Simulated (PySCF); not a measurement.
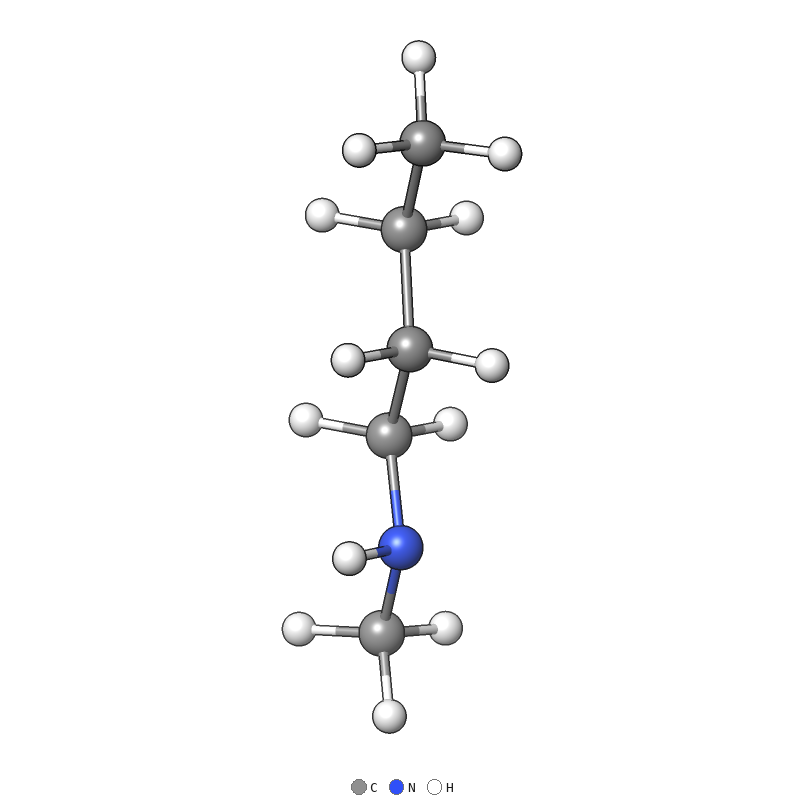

Computed geometry: PBE0-D3(BJ)/def2-SVP optimisation. No frequency run is at hand to confirm it as a minimum.

Draw it as a skeletal formula.

SMILES: CCCCNC

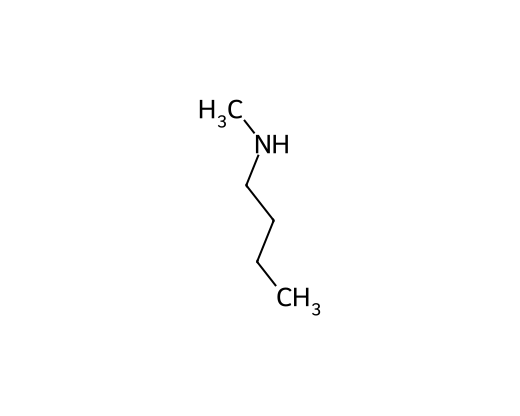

Time and hardware: the PBE0-D3(BJ)/def2-SVP geometry optimisation behind this (19 atoms in its input) needed 68 s of wall time on one thread of Arm Neoverse V1, with a peak memory of 0.64 GiB. The host was shared, so the time is rough.
